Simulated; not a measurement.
# ScBi2: one candidate structure

Where does ScBi2 go from the start given, AlB2 type (P6/mmm, No. 191)?

Computed with an electronic-structure code (DFT PBE, scalar-relativistic, plane waves, PAW, unless a step's input says otherwise).

## (1) The starting structure

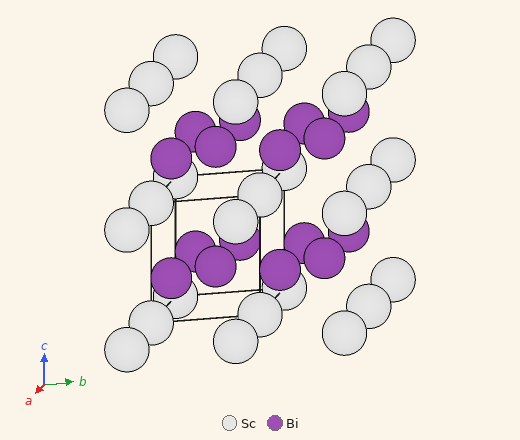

Start, viewed slightly off an axis; scandium white, bismuth purple. 2×2×2 cells are drawn. Atoms on the faces are drawn again on the opposite ones.

Coordinates:

```
CELL_PARAMETERS angstrom
4.32774 0.00000 0.00000
-2.16387 3.74793 0.00000
0.00000 0.00000 4.67281
ATOMIC_POSITIONS crystal
Sc 0.00000 0.00000 0.00000
Bi 0.33333 0.66667 0.50000
Bi 0.66667 0.33333 0.50000
```

## (2) Probe: one point at the start

Contents of input.yaml:

```yaml
crystal:
  lattice:
    - [4.327739808, 0.0, 0.0]
    - [-2.163869904, 3.7479326147, 0.0]
    - [0.0, 0.0, 4.6728087628]
  atoms:
    - { symbol: Sc, position: [0.0, 0.0, 0.0] }
    - { symbol: Bi, position: [0.3333333333, 0.6666666667, 0.5] }
    - { symbol: Bi, position: [0.6666666667, 0.3333333333, 0.5] }
basis:
  ecutwfc: 420
kpoints:
  mp_grid: { grid: [6, 6, 4] }
hamiltonian:
  xc: pbe
scf:
  occupations: { method: gaussian, width: 0.1 }
  lower_state_search: "off"
output:
  forces: true
  stress: true
  eigenvalues: true
```

Started as:

```sh
$ dft run input.yaml --threads 1 --pin off --max-ram 2560MiB --backend cpu --events-out ev --progress --plain --runs-dir out
```

The log of the run, shortened:

```text
[...]
SCF converged after 7 iterations
Free energy (F): -26923.106175 eV
[...]
E sigma→0 (E₀):  -26923.100722 eV
Entropy (-TS):   -0.010905 eV (-3.635 meV/atom)
Fermi energy:    14.188602 eV
[...]
--- Forces (eV/Å), atoms counted from 1 ---
  atom   1  Sc     0.00000000     0.00000000     0.00000000
  atom   2  Bi    -0.00000000     0.00000000     0.00000000
  atom   3  Bi     0.00000000    -0.00000000     0.00000000
[...]
--- Stress (GPa, compression-positive) ---
       63.570673       0.000000       0.000000
       -0.000000      63.570673       0.000000
        0.000000       0.000000      -3.484648
  P = ⅓ Tr σ = 41.2189 GPa (412.189 kbar)
--- Band table (eV; the first three rows and the last of 21) ---
  k-point 0: bands = ["-36.5213", "-15.1661", "-15.1661", "-15.1500", "-10.6643", "-10.6643", "-10.5968", "-10.2489", "-10.2489", "-9.9881", "-9.9881", "-9.5806", "-9.5806", "-9.3695", "-2.2435", "8.1035", "9.1351", "10.0696", "10.0696", "12.3512", "14.0625", "14.6943", "14.6943", [...]
[...]
```

It took 2.8 s on 1 thread of Arm Neoverse V1, shared host; peak memory 0.34 GiB.

From the probe: pressure 41.2 GPa, largest force 0.00 eV/Å, gap on this mesh none (metal). Stress or forces are large, so a loose relaxation on a coarse mesh comes first.

## (3) Coarse relaxation

Edit input.yaml of step 2 so:

```diff
@@ -22 +22,6 @@
   eigenvalues: true
+relax:
+  adjacent_minimum: "off"
+  f_tol: 0.04
+  max_steps: 70
+  cell: { stress_tol: 0.4 }
```

Started as:

```sh
$ dft run input.yaml --threads 1 --pin off --max-ram 2560MiB --backend cpu --events-out ev --progress --plain --runs-dir out
```

The log of the run:

```text
Warning: RAYON_NUM_THREADS=1 ignored (pool sized by the plan → 1); use --threads N
Engine: dft, aarch64-unknown-linux-gnu
Pseudopotentials: kind: paw
Pseudopotential: Sc, paw, valence charge 11, recommended cutoff 420 eV (normal), Sc.paw
Pseudopotential: Bi, paw, valence charge 15, recommended cutoff 420 eV (normal), Bi.paw
Functional definition: PBE
  parameter kappa = 0.804
  parameter beta = 0.06672455060314922
  exchange = pbe_x(kappa = kappa, mu = beta*pi^2/3)
  correlation = pbe_c(beta = beta)
Crystal: 3 atoms, lattice volume = 75.793 Å³
Basis set: ecut = 420 eV, 1497 PW (Γ), exchange–correlation on 60×60×64 points (8 copies of the dense FFT grid, shifted against one another)
Bands: 25, of which v1, the nominal top of the filled ones, is band 21 counted from 1 (20 counted from 0)
Symmetry: 24 space group operations
Space group: P6/mmm (ITA 191), of the structure as read, at distance tolerance 4.2e-5 Å
k-points: 21 of 144
Non-local potential: Sc, projectors of the file, l = 0: 3, l = 1: 2, l = 2: 3, l = 3: 1
Non-local potential: Bi, projectors of the file, l = 0: 2, l = 1: 2, l = 2: 2, l = 3: 2
PAW form: soft (Blöchl's): semilocal exchange-correlation on the pseudo side does not see the compensation charge
PAW one-centre angular grid: Sc, 590 points (default); XC on 64 Gauss nodes
PAW one-centre angular grid: Bi, 590 points (default); XC on 64 Gauss nodes
Initial density: superposition of atomic densities (neutral atoms: chi_scale 0, normalization atom), corrected by the library's trained network
Initial wavefunctions: pseudopotential atomic-orbital guess
Functional: x = pbe(κ = 0.804, μ = 0.2195149727645171), c = pbe(β = 0.06672455060314922)
SCF iter   1: F=—  HF=-26923.117099 eV  |F-HF|=—  |Δ(HF+E_count)|=         —  Δρ=5.15e-3  dr2=4.80e-2  ethr=1.77e-3  ⟨swp⟩=5.7  Hψ=2446  notcnv=0
preconditioner: auto → Resta (q_TF=auto, 2.463 Å⁻¹)  ε∞=6.3  [insulator: Δε(μ)=0.100 eV  Ē_g=6.411 eV  σ=0.100 eV  W_gap=0.52  n_scr=20 (ndim 8)  ℏωp=14.7 eV  f_vac=0.000  D(μ)=2.01/eV (n_scr^D=20)  ε∞_Penn≈6.3]
SCF iter   2: F=—  HF=-26923.107892 eV  |F-HF|=—  |Δ(HF+E_count)|=   9.21e-3  Δρ=2.36e-3  dr2=6.00e-3  ethr=1.17e-4  ⟨swp⟩=2.0  Hψ=777  notcnv=0  defer=4
SCF iter   3: F=—  HF=-26923.106728 eV  |F-HF|=—  |Δ(HF+E_count)|=   1.16e-3  Δρ=1.14e-3  dr2=2.02e-3  ethr=1.46e-5  ⟨swp⟩=2.0  Hψ=806  notcnv=0  defer=4
SCF iter   4: F=—  HF=-26923.106192 eV  |F-HF|=—  |Δ(HF+E_count)|=   5.36e-4  Δρ=1.93e-4  dr2=3.69e-5  ethr=4.92e-6  ⟨swp⟩=2.0  Hψ=647  notcnv=0  defer=4
SCF iter   5: F=—  HF=-26923.106175 eV  |F-HF|=—  |Δ(HF+E_count)|=   1.71e-5  Δρ=6.70e-5  dr2=4.90e-6  ethr=9.00e-8  ⟨swp⟩=2.0  Hψ=896  notcnv=0  defer=4
SCF iter   6: F=—  HF=-26923.106175 eV  |F-HF|=—  |Δ(HF+E_count)|=   1.92e-7  Δρ=1.13e-5  dr2=1.30e-7  ethr=1.19e-8  ⟨swp⟩=2.0  Hψ=618  notcnv=0  defer=4
SCF iter   7: F=-26923.106175 eV  HF=-26923.106175 eV  |F-HF|=3.24e-9  |Δ(HF+E_count)|=   7.49e-9  Δρ=2.40e-6  dr2=6.52e-9  ethr=2.44e-10  ⟨swp⟩=6.7  Hψ=2322  notcnv=0
SCF 1 converged in 7 iterations: F = -26923.106175 eV  dr2 = 6.52e-9
relax step   1: F+E_penalty+E_count = -26923.10617487 eV  Δ(F+E_penalty+E_count) = +0.000e0 eV  max|allowed force component| = 2.961e-16 eV/Å  Δτ_max = 0.0000 Å  P = +41.219 GPa  Ω = 75.793 Å³  (7 SCF iters, dr2 threshold 1.00e-7 eV, accepted)
Crystal: 3 atoms, lattice volume = 83.170 Å³
Basis set: ecut = 420 eV, 1629 PW (Γ), exchange–correlation on 60×60×64 points (8 copies of the dense FFT grid, shifted against one another)
Initial density: handed on by an earlier stage of this run
Initial wavefunctions: those handed on with the density
iter 1 solved again at ethr=4.79e-4 eV; its pass at ethr=3.10e-3 eV (dr2=1.96e-1 eV) is discarded
SCF iter   1: F=—  HF=-26925.527150 eV  |F-HF|=—  |Δ(HF+E_count)|=         —  Δρ=8.84e-3  dr2=1.95e-1  ethr=4.79e-4  ⟨swp⟩=1.0  Hψ=3248  notcnv=0
preconditioner: auto → Kerker (q_TF=auto, 2.425 Å⁻¹)  [metal: Δε(μ)=0.066 eV  Ē_g=6.135 eV  σ=0.100 eV  W_gap=0.36  n_scr=20 (ndim 8)  ℏωp=14.1 eV  f_vac=0.000  D(μ)=3.34/eV (n_scr^D=20)]
SCF iter   2: F=—  HF=-26925.498136 eV  |F-HF|=—  |Δ(HF+E_count)|=   2.90e-2  Δρ=3.32e-3  dr2=1.57e-2  ethr=4.76e-4  ⟨swp⟩=2.0  Hψ=663  notcnv=0
SCF iter   3: F=—  HF=-26925.494398 eV  |F-HF|=—  |Δ(HF+E_count)|=   3.74e-3  Δρ=1.70e-3  dr2=6.79e-3  ethr=3.83e-5  ⟨swp⟩=2.1  Hψ=835  notcnv=0
SCF iter   4: F=—  HF=-26925.492417 eV  |F-HF|=—  |Δ(HF+E_count)|=   1.98e-3  Δρ=3.91e-4  dr2=2.65e-4  ethr=1.66e-5  ⟨swp⟩=2.0  Hψ=632  notcnv=0
SCF iter   5: F=—  HF=-26925.492375 eV  |F-HF|=—  |Δ(HF+E_count)|=   4.16e-5  Δρ=1.98e-4  dr2=5.59e-5  ethr=6.45e-7  ⟨swp⟩=2.0  Hψ=661  notcnv=0
SCF iter   6: F=—  HF=-26925.492368 eV  |F-HF|=—  |Δ(HF+E_count)|=   7.37e-6  Δρ=4.27e-5  dr2=3.03e-6  ethr=1.36e-7  ⟨swp⟩=2.1  Hψ=834  notcnv=0
SCF iter   7: F=-26925.492367 eV  HF=-26925.492368 eV  |F-HF|=1.53e-7  |Δ(HF+E_count)|=   2.53e-7  Δρ=1.23e-5  dr2=2.47e-7  ethr=7.32e-10  ⟨swp⟩=4.7  Hψ=2329  notcnv=0
SCF 2 converged in 7 iterations: F = -26925.492367 eV  dr2 = 2.47e-7
relax step   2: F+E_penalty+E_count = -26925.49236748 eV  Δ(F+E_penalty+E_count) = -2.386e0 eV  max|allowed force component| = 2.714e-16 eV/Å  Δτ_max = 0.0000 Å  P = +22.562 GPa  Ω = 83.170 Å³  energy of the carried Pulay correction = -2.226e-3 eV  (7 SCF iters, dr2 threshold 3.00e-7 eV, accepted)
Crystal: 3 atoms, lattice volume = 88.851 Å³
Basis set: ecut = 420 eV, 1701 PW (Γ), exchange–correlation on 60×60×64 points (8 copies of the dense FFT grid, shifted against one another)
iter 1 solved again at ethr=3.51e-4 eV; its pass at ethr=3.10e-3 eV (dr2=1.44e-1 eV) is discarded
SCF iter   1: F=—  HF=-26926.976345 eV  |F-HF|=—  |Δ(HF+E_count)|=         —  Δρ=7.72e-3  dr2=1.43e-1  ethr=3.51e-4  ⟨swp⟩=1.0  Hψ=3253  notcnv=0
preconditioner: auto → Kerker (q_TF=auto, 2.398 Å⁻¹)  [metal: Δε(μ)=0.072 eV  Ē_g=6.216 eV  σ=0.100 eV  W_gap=0.36  n_scr=20 (ndim 8)  ℏωp=13.9 eV  f_vac=0.000  D(μ)=2.68/eV (n_scr^D=20)]
SCF iter   2: F=—  HF=-26926.956038 eV  |F-HF|=—  |Δ(HF+E_count)|=   2.03e-2  Δρ=2.71e-3  dr2=5.64e-3  ethr=3.50e-4  ⟨swp⟩=2.0  Hψ=663  notcnv=0
SCF iter   3: F=—  HF=-26926.954851 eV  |F-HF|=—  |Δ(HF+E_count)|=   1.19e-3  Δρ=1.38e-3  dr2=2.95e-3  ethr=1.38e-5  ⟨swp⟩=2.4  Hψ=1024  notcnv=0
SCF iter   4: F=—  HF=-26926.954185 eV  |F-HF|=—  |Δ(HF+E_count)|=   6.66e-4  Δρ=4.34e-4  dr2=3.35e-4  ethr=7.20e-6  ⟨swp⟩=2.0  Hψ=612  notcnv=0
SCF iter   5: F=—  HF=-26926.954085 eV  |F-HF|=—  |Δ(HF+E_count)|=   1.00e-4  Δρ=9.24e-5  dr2=2.78e-5  ethr=8.17e-7  ⟨swp⟩=2.0  Hψ=623  notcnv=0
SCF iter   6: F=—  HF=-26926.954051 eV  |F-HF|=—  |Δ(HF+E_count)|=   3.41e-5  Δρ=2.40e-5  dr2=1.16e-6  ethr=6.79e-8  ⟨swp⟩=2.0  Hψ=665  notcnv=0
SCF iter   7: F=-26926.954051 eV  HF=-26926.954051 eV  |F-HF|=6.59e-8  |Δ(HF+E_count)|=   1.59e-7  Δρ=8.81e-6  dr2=1.45e-7  ethr=7.32e-10  ⟨swp⟩=6.0  Hψ=2323  notcnv=0
SCF 3 converged in 7 iterations: F = -26926.954051 eV  dr2 = 1.45e-7
relax step   3: F+E_penalty+E_count = -26926.95405098 eV  Δ(F+E_penalty+E_count) = -1.462e0 eV  max|allowed force component| = 8.882e-16 eV/Å  Δτ_max = 0.0000 Å  P = +11.460 GPa  Ω = 88.851 Å³  energy of the carried Pulay correction = -3.903e-3 eV  (7 SCF iters, dr2 threshold 3.00e-7 eV, accepted)
[... from here on, the SCF cycles and remarks between the steps are left out ...]
relax step   4: F+E_penalty+E_count = -26927.88616972 eV  Δ(F+E_penalty+E_count) = -9.321e-1 eV  max|allowed force component| = 2.961e-16 eV/Å  Δτ_max = 0.0000 Å  P = +4.332 GPa  Ω = 92.039 Å³  energy of the carried Pulay correction = -4.956e-3 eV  (6 SCF iters, dr2 threshold 3.00e-7 eV, accepted)
relax step   5: F+E_penalty+E_count = -26928.31481505 eV  Δ(F+E_penalty+E_count) = -4.286e-1 eV  max|allowed force component| = 1.480e-16 eV/Å  Δτ_max = 0.0000 Å  P = +1.230 GPa  Ω = 91.902 Å³  energy of the carried Pulay correction = -5.133e-3 eV  (6 SCF iters, dr2 threshold 3.00e-7 eV, accepted)
relax step   6: F+E_penalty+E_count = -26928.56285673 eV  Δ(F+E_penalty+E_count) = -2.480e-1 eV  max|allowed force component| = 2.961e-16 eV/Å  Δτ_max = 0.0000 Å  P = +0.104 GPa  Ω = 89.731 Å³  energy of the carried Pulay correction = -4.779e-3 eV  (6 SCF iters, dr2 threshold 3.00e-7 eV, accepted)
relax step   7: F+E_penalty+E_count = -26928.72458868 eV  Δ(F+E_penalty+E_count) = -1.617e-1 eV  max|allowed force component| = 1.480e-16 eV/Å  Δτ_max = 0.0000 Å  P = +0.026 GPa  Ω = 86.562 Å³  energy of the carried Pulay correction = -4.139e-3 eV  (7 SCF iters, dr2 threshold 3.00e-7 eV, accepted)
relax step   8: F+E_penalty+E_count = -26928.93247364 eV  Δ(F+E_penalty+E_count) = -2.079e-1 eV  max|allowed force component| = 7.401e-17 eV/Å  Δτ_max = 0.0000 Å  P = +0.295 GPa  Ω = 83.269 Å³  energy of the carried Pulay correction = -3.426e-3 eV  (6 SCF iters, dr2 threshold 3.00e-7 eV, accepted)
relax step   9: F+E_penalty+E_count = -26928.93380475 eV  Δ(F+E_penalty+E_count) = -1.331e-3 eV  max|allowed force component| = 1.480e-16 eV/Å  Δτ_max = 0.0000 Å  P = +0.291 GPa  Ω = 83.015 Å³  energy of the carried Pulay correction = -3.374e-3 eV  (5 SCF iters, dr2 threshold 3.00e-7 eV, accepted)
relax step  10: F+E_penalty+E_count = -26929.10227398 eV  Δ(F+E_penalty+E_count) = -1.685e-1 eV  max|allowed force component| = 2.961e-16 eV/Å  Δτ_max = 0.0000 Å  P = +3.429 GPa  Ω = 83.015 Å³  stress off target by 4.88e0 GPa  SCF on the basis re-selected at this cell (its energy is not comparable with the rows above)  (7 SCF iters)
relax step  11: F+E_penalty+E_count = -26929.13447627 eV  Δ(F+E_penalty+E_count) = -3.220e-2 eV  max|allowed force component| = 2.961e-16 eV/Å  Δτ_max = 0.0000 Å  P = +2.572 GPa  Ω = 83.950 Å³  energy of the carried Pulay correction = -1.970e-4 eV  (6 SCF iters, dr2 threshold 3.00e-7 eV, accepted)
relax step  12: F+E_penalty+E_count = -26929.16529805 eV  Δ(F+E_penalty+E_count) = -3.082e-2 eV  max|allowed force component| = 1.789e-16 eV/Å  Δτ_max = 0.0000 Å  P = -0.141 GPa  Ω = 87.787 Å³  energy of the carried Pulay correction = -1.030e-3 eV  (6 SCF iters, dr2 threshold 3.00e-7 eV, accepted)
Basis set: ecut = 420 eV, 1721 PW (Γ), exchange–correlation on 80×80×48 points (8 copies of the dense FFT grid, shifted against one another)
iter 1 solved again at ethr=4.15e-8 eV; its pass at ethr=3.10e-3 eV (dr2=1.70e-5 eV) is discarded
SCF iter   1: F=—  HF=-26929.165521 eV  |F-HF|=—  |Δ(HF+E_count)|=         —  Δρ=3.57e-4  dr2=3.12e-6  ethr=4.15e-8  ⟨swp⟩=4.0  Hψ=3861  notcnv=0
preconditioner: auto → Kerker (q_TF=auto, 2.403 Å⁻¹)  [metal: Δε(μ)=0.022 eV  Ē_g=6.136 eV  σ=0.100 eV  W_gap=0.12  n_scr=26 (ndim 8)  ℏωp=14.3 eV  f_vac=0.000  D(μ)=2.73/eV (n_scr^D=26)]
SCF iter   2: F=—  HF=-26929.165987 eV  |F-HF|=—  |Δ(HF+E_count)|=   4.66e-4  Δρ=1.81e-4  dr2=8.03e-7  ethr=7.61e-9  ⟨swp⟩=1.0  Hψ=545  notcnv=0
SCF iter   3: F=—  HF=-26929.166152 eV  |F-HF|=—  |Δ(HF+E_count)|=   1.65e-4  Δρ=6.34e-6  dr2=2.25e-8  ethr=1.96e-9  ⟨swp⟩=1.7  Hψ=553  notcnv=0
SCF iter   4: F=—  HF=-26929.166152 eV  |F-HF|=—  |Δ(HF+E_count)|=   9.42e-8  Δρ=1.53e-6  dr2=2.30e-9  ethr=4.68e-12  ⟨swp⟩=5.9  Hψ=2225  notcnv=0
SCF iter   5: F=-26929.166152 eV  HF=-26929.166152 eV  |F-HF|=8.59e-10  |Δ(HF+E_count)|=  9.02e-10  Δρ=7.28e-7  dr2=4.19e-10  ethr=4.68e-12  ⟨swp⟩=4.0  Hψ=1596  notcnv=0
SCF 13 converged in 5 iterations: F = -26929.166152 eV  dr2 = 4.19e-10
relax step  13: F+E_penalty+E_count = -26929.16615178 eV  Δ(F+E_penalty+E_count) = -8.537e-4 eV  max|allowed force component| = 2.837e-16 eV/Å  Δτ_max = 0.0000 Å  P = -0.152 GPa  Ω = 87.787 Å³  stress off target by 1.88e-1 GPa  SCF on the basis re-selected at this cell (its energy is not comparable with the rows above)  (5 SCF iters)
basis re-selected at this cell: Δ(F+E_penalty+E_count) = -8.537e-4 eV, ΔP = -0.011 GPa vs the last step (what re-selecting the basis moved, of the pressure what is left beyond the Pulay correction that the steps carried, after the strain that the cell walked since its last selection, with what the two solves' SCF thresholds leave and, on support functions, any second-order correction that the steps lacked; it is no measure of the basis error at this ecutwfc). The dense FFT grid was sized anew with the basis: this SCF ran on 40×40×24 points, the steps before it on 36×36×24, so part of this shift can come from that change (see relax.cell in the input reference). This SCF's stress stands 1.88e-1 GPa from its target on what of the cell is left free (relax.cell.stress_tol is 4.00e-1 GPa) and its largest allowed force component is 2.84e-16 eV/Å (relax.f_tol is 4.00e-2 eV/Å): within both
SCF converged after 5 iterations
Free energy (F): -26929.166152 eV
Harris-Foulkes:  -26929.166152 eV  (|F-HF|=8.59e-10)
Internal energy: -26929.152517 eV  (E = F + TS)
E sigma→0 (E₀):  -26929.159334 eV
Entropy (-TS):   -0.013635 eV (-4.545 meV/atom)
Fermi energy:    11.111962 eV
--- Per-component energies (eV) ---
  E_band       = -337.442191
  E_kinetic    = 865.079762
  E_local      = -3711.962646  (includes V_loc(G=0)·N_el)
  E_nonlocal   = 1202.889218
  E_hartree    = 1206.280391
  E_xc         = -407.179424
  E_vxc        = -418.054029  (∫ρ·V_xc dr)
  E_paw        = -22281.675462  (= ΣΔE_a)
  E_vpaw       = -687.954801  (= ΣTr[D̂ρ^β])
  E_aug_tail   = -0.000860  (compensation charges beyond the density's cutoff)
  E_ewald      = -3802.583496
  E_smearing   = -0.013635  (= −TS)
  E_closure    = -0.000000  (closes the sum)
  Σ components = -26929.166152   (vs F -26929.166152, Δ=0.00e0)
--- Forces (eV/Å), atoms counted from 1 ---
  atom   1  Sc     0.00000000     0.00000000     0.00000000
  atom   2  Bi     0.00000000     0.00000000     0.00000000
  atom   3  Bi    -0.00000000    -0.00000000     0.00000000
  max |Σ_I F_I| component: 3.70e-17 eV/Å
--- Stress (GPa, compression-positive) ---
       -0.188442       0.000000       0.000000
        0.000000      -0.188442       0.000000
        0.000000       0.000000      -0.079743
  P = ⅓ Tr σ = -0.1522 GPa (-1.522 kbar)
--- Band table (eV; the first three rows and the last of 21) ---
  k-point 0: bands = ["-39.3347", "-17.9537", "-17.9537", "-17.8514", "-11.7712", "-11.6845", "-11.6845", "-11.6210", "-11.5968", "-11.5968", "-11.5642", "-11.5642", "-11.5180", "-11.5180", "-1.9061", "1.6653", "7.2923", "7.2923", "10.0771", "10.1562", "10.1562", "12.6005", "12.8851", "12.8851", "13.2060"]
  k-point 1: bands = ["-39.3288", "-17.9463", "-17.9463", "-17.9217", "-11.6812", "-11.6812", "-11.6788", "-11.6327", "-11.6327", "-11.5619", "-11.5619", "-11.5460", "-11.5460", "-11.5177", "-1.2586", "2.2802", "8.0277", "8.0277", "8.4971", "10.1944", "10.1944", "11.2553", "12.5367", "12.8140", "12.8140"]
  k-point 2: bands = ["-39.3228", "-17.9912", "-17.9389", "-17.9389", "-11.6775", "-11.6775", "-11.6687", "-11.6687", "-11.5865", "-11.5746", "-11.5746", "-11.5588", "-11.5588", "-11.4134", "-0.3031", "3.1967", "5.8156", "9.2333", "9.2333", "9.6463", "10.1339", "10.1339", "11.7425", "11.7425", "13.5982"]
  k-point 20: bands = ["-39.3228", "-17.9909", "-17.9393", "-17.9393", "-11.7702", "-11.6808", "-11.6664", "-11.6664", "-11.6219", "-11.6219", "-11.5635", "-11.4589", "-11.4501", "-11.4501", "1.0114", "1.0114", "7.3750", "7.3750", "7.5750", "10.5097", "10.5097", "11.2379", "12.4692", "12.4692", "13.6652"]
--- Relaxed structure (11 steps of the walk, 11 accepted, 2 SCFs on fresh bases) ---
  F+E_penalty+E_count = -26929.16615178 eV   max|allowed force component| = 2.837e-16 eV/Å   (the final SCF, on the basis selected at the relaxed cell)
  cell:  # Å, volume = 87.7868 Å³
    - [5.470842912969981, -9.406830629534024e-34, 0.0]
    - [-2.7354214564849904, 4.7378889427460615, 0.0]
    - [0.0, 0.0, 3.3868054494534103]
  atoms:
    - { symbol: Sc, position: [3.0496981329191077e-35, 2.3908978543687978e-35, 0.0] }
    - { symbol: Bi, position: [0.33333333333333337, 0.6666666666666667, 0.5] }
    - { symbol: Bi, position: [0.6666666666666666, 0.33333333333333337, 0.5] }
```

It took 40 s on 1 thread of Arm Neoverse V1, shared host; peak memory 0.38 GiB.

Relaxation path:

```
step  E - E(step 1) (eV/cell)  largest force component (eV/Å)  pressure (GPa)  volume (Å³)
   1                   0.0000                          0.0000           41.22        75.79
   2                  -2.3862                          0.0000           22.56        83.17
   3                  -3.8479                          0.0000           11.46        88.85
   4                  -4.7800                          0.0000            4.33        92.04
   5                  -5.2086                          0.0000            1.23        91.90
   6                  -5.4567                          0.0000            0.10        89.73
   7                  -5.6184                          0.0000            0.03        86.56
   8                  -5.8263                          0.0000            0.29        83.27
   9                  -5.8276                          0.0000            0.29        83.01
  10                  -5.9961                          0.0000            3.43        83.01
  11                  -6.0283                          0.0000            2.57        83.95
  12                  -6.0591                          0.0000           -0.14        87.79
  13                  -6.0600                          0.0000           -0.15        87.79
```

Step 1 is the start. Steps 10, 13 each repeat the geometry before them on a plane-wave basis chosen anew, so the energy can jump there without any move.

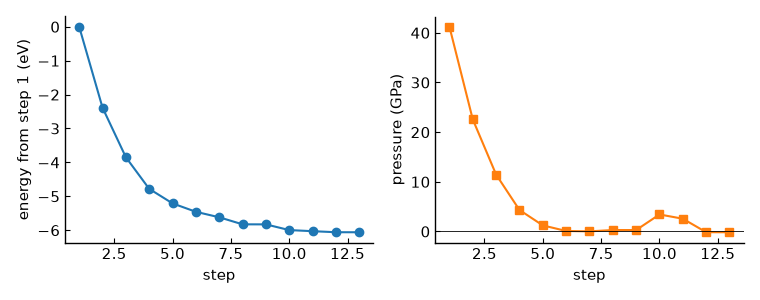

Energy and pressure along the relaxation.

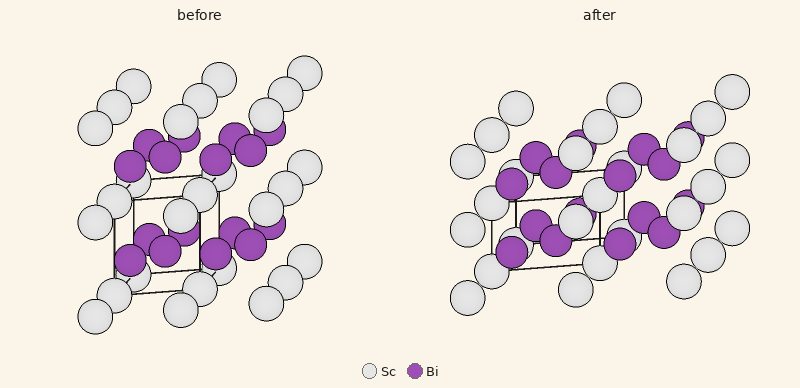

The structure before (left) and after (right) the relaxation, drawn at the same scale.

|  | before | after | change |
| --- | --- | --- | --- |
| a (Å) | 4.328 | 5.471 | +26.4 % |
| b (Å) | 4.328 | 5.471 | +26.4 % |
| c (Å) | 4.673 | 3.387 | -27.5 % |
| volume (Å³/atom) | 25.26 | 29.26 | +15.8 % |
| shortest distance (Å) | 2.499 | 3.159 | +26.4 % |
| space group (0.01 Å) | P6/mmm | P6/mmm | same |

Forces and stress were held to the start's 24 operations: a distortion of lower symmetry was not tested.

(Continued in part 2 of 3.)
